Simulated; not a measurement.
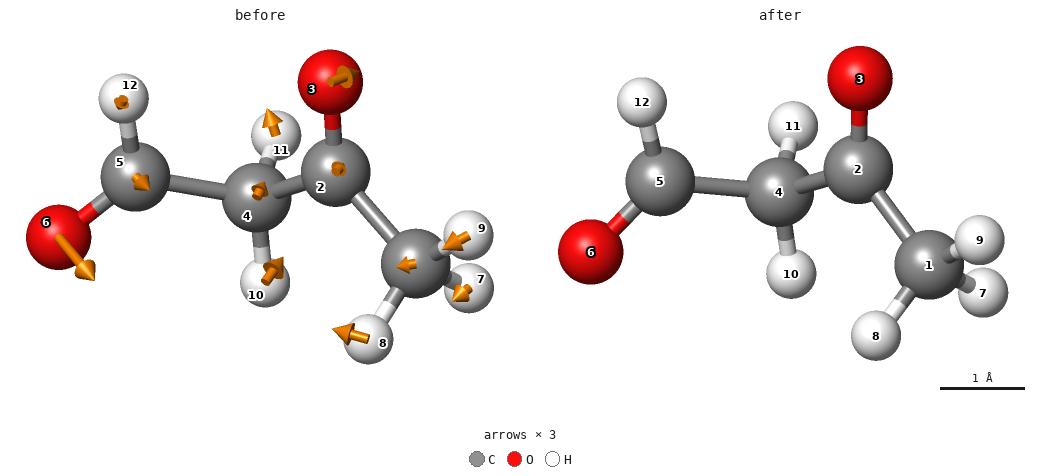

The structure of C₄H₆O₂ before (left) and after (right) a relaxation, at one scale. The orange arrows give the displacements, 3 times their true length.

Style: ball-and-stick. Shown at a tilt.

The start comes from PBE-D4/def2-SVP.

Theory: RKS PBE0-D4/def2-TZVP. Set-up: force threshold 0.005 eV/Å; at most 150 steps.

**Describe what moved and what it gained.**

O6 moves most after the best rigid fit: 0.30 Å. By element the largest moves are O 0.30 Å, H 0.15 Å, C 0.09 Å. Near-neighbour distances that change, for instance: C5–H12 1.130 → 1.108 Å, C4–H11 1.113 → 1.096 Å, C1–H7 1.110 → 1.094 Å, C2–O3 1.220 → 1.205 Å. The energy falls by 1.52 kcal/mol in 15 accepted moves (17 points after the start). The largest force component goes from 1.2 to 0.0046 eV/Å. The line search rejected the trial steps at points 2, 8 of the run, counted from 0.

Time and hardware: a run of the PBE0-D4/def2-TZVP relaxation behind this (12 atoms in its input) took 37 s on 4 threads of Intel Xeon 6975P-C. The host was shared, so the time is rough. The program was a development build.
